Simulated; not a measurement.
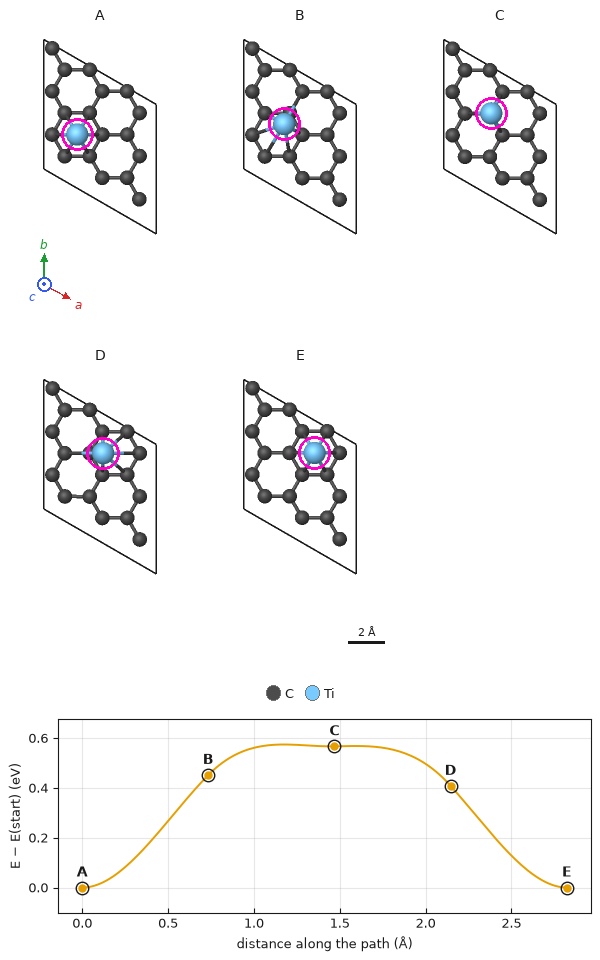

A nudged-elastic-band calculation for Ti on graphene monolayer (19 atoms in the cell). Images are numbered from 0 (start) to 4 (end). Frames A to E are images 0, 1, 2, 3, 4. The picture is a ball-and-stick view of the simulation cell, with the vacuum cut short (origin moved), seen along the c axis. The moving atom is ringed, with any periodic copies. Bonds to atoms that aren't drawn are left out.

Computed with an electronic-structure code, DFT PBE, scalar-relativistic, plane waves, PAW. Set-up: plane-wave cutoff 420 eV; k-point mesh 2 × 2 × 1; Fermi-Dirac smearing 0.05 eV; spin collinear; 3 movable images; climbing image; force threshold 0.03 eV/Å; iteration limit 80; starting path by image-dependent pair potential.

Question: Describe the mechanism and the energy profile.

Answer: The adsorbate starts on a hollow site and hops by a lattice vector of the surface; other mechanisms, such as exchange with a surface atom, weren't searched. The Ti atom travels furthest, 2.47 Å from end to end, on a path that bends up to 0.67 Å away from the straight line. At the highest image its nearest neighbour (C) is 2.16 Å away, against 2.32 Å at the start, and the surrounding atoms stand up to 0.16 Å off the mean of their end positions. The two ends have the same energy, and the highest point, image 2, lies 0.57 eV above the start. The band converged in 23 iterations. The climbing image converged on the top of the path. A check of its curvatures didn't confirm a first-order saddle.

Limits of the set-up: the k-point mesh may be coarse for a cell with partly filled bands; the periodic images lie only 7.4 Å apart, so the values are limited by the cell's size.

Cost: 11 min on 2 threads of Intel(R) Xeon(R) Platinum 8488C (Sapphire Rapids), with other jobs on the host, peak memory 1.8 GiB.
